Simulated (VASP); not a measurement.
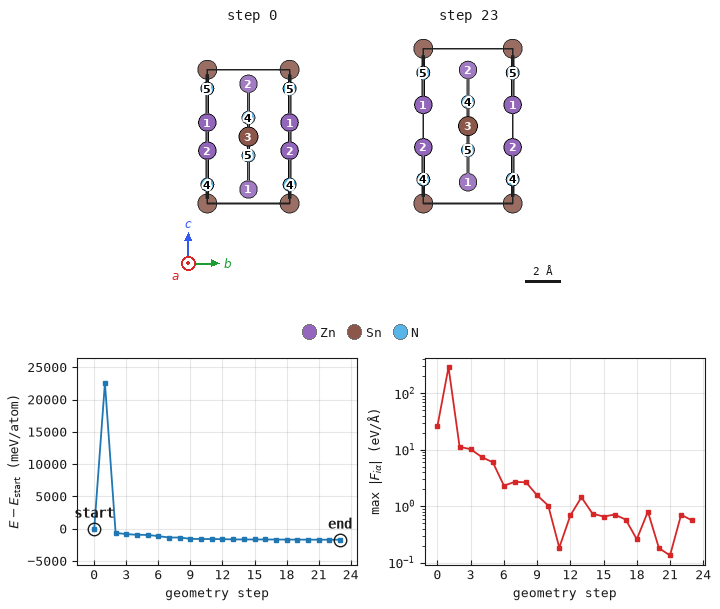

First and last geometry of a relaxation of crystalline Zn2SnN2 (a generated structure, set up in Immm), with the history of the run. The picture is a ball-and-stick view of the conventional cell (2 times the calculation's cell), seen along the a axis. Lengths and directions refer to the drawn axes.

The run lets cell and atoms move.

Method: Kohn-Sham DFT of a periodic cell, PBE, VASP PAW PBE potentials, recommended in VASP.

The input:
```
  ALGO = Fast
  EDIFF = 1E-4
  EDIFFG = -0.08
  ENCUT = 520
  GGA = PE
  IBRION = 2
  ISIF = 3
  ISMEAR = 0
  LASPH = T
  LCHARG = F
  LREAL = F
  LWAVE = F
  NELM = 60
  NSW = 24
  PREC = Normal
  SIGMA = 0.15
```

Run as
```bash
cat potpaw_PBE.64/Zn/POTCAR potpaw_PBE.64/Sn_d/POTCAR potpaw_PBE.64/N/POTCAR > POTCAR
mpirun -np 1 vasp_std > vasp.out
```

> What do the curves and the structures tell?

The relaxation stopped without meeting its thresholds, so the last structure isn't shown to be converged. Over 23 geometry steps the energy falls by 1700 meV per atom. The largest force component goes from 26 to 0.56 eV/Å. Pressure: 35.17 GPa at the start and −0.98 GPa at the end. The largest moves relative to the cell, 0.29 Å, are those of Zn1 and Zn2. Zn1 goes along +c. Largest moves by element: Zn 0.29 Å, N 0.13 Å. Sn stays in place. The drawn cell changes as follows: a 3.978 → 3.247 Å (−18.4 %), b 4.808 → 5.221 Å (+8.6 %), c 7.820 → 9.048 Å (+15.7 %); the volume changes by +2.6 %. Near-neighbour distances that change, for instance: Zn1–Zn2 1.645 → 2.480 Å, Zn1–Sn3 2.541 → 2.890 Å, Sn3–N4 2.274 → 2.148 Å, Zn1–N5 1.984 → 1.877 Å. Bond angles that change, for instance: N4–Sn3–N4 121.9° → 98.2°, Sn3–N5–Sn3 121.9° → 98.2°, N4–Sn3–N5 58.1° → 81.8°. The space group stays Immm (No. 71). At step 1 the optimiser overshot: the energy rose above the start, and later steps came back.

Run time: the PBE cell relaxation behind this (5 atoms in its input) lasted 12 min of wall time on one MPI rank of Intel Xeon Platinum 8259CL (Skylake/Cascade Lake). The host was shared with other jobs.
